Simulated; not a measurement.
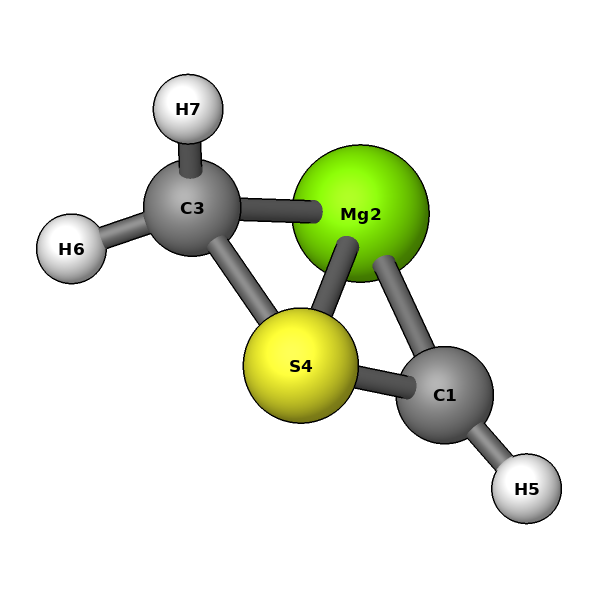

The questions are on Mulliken charges. The species has charge +1 and is a spin singlet. The geometry was computed by an optimisation with PBE0-D4/def2-TZVP. No frequency run is at hand to confirm it as a minimum. Properties computed with RKS PBE0-D4/def2-TZVP.

> Which atom carries the highest charge (most positive or least negative)?

Mg2 (0.89 e).

> And the lowest?

C3 (−0.58 e).

List the Mulliken charges.

```tsv
atom	value (e)
C1	−0.27
Mg2	0.89
C3	−0.58
S4	0.32
H5	0.21
H6	0.21
H7	0.21
```

Mulliken values depend strongly on the basis set and can even reverse the polarity of a bond.

Cost: the PBE0-D4/def2-TZVP relaxation behind this (7 atoms in its input) took 31 s on 2 threads of Arm Neoverse V1. The host was shared, so the time is rough. The program was a development build.
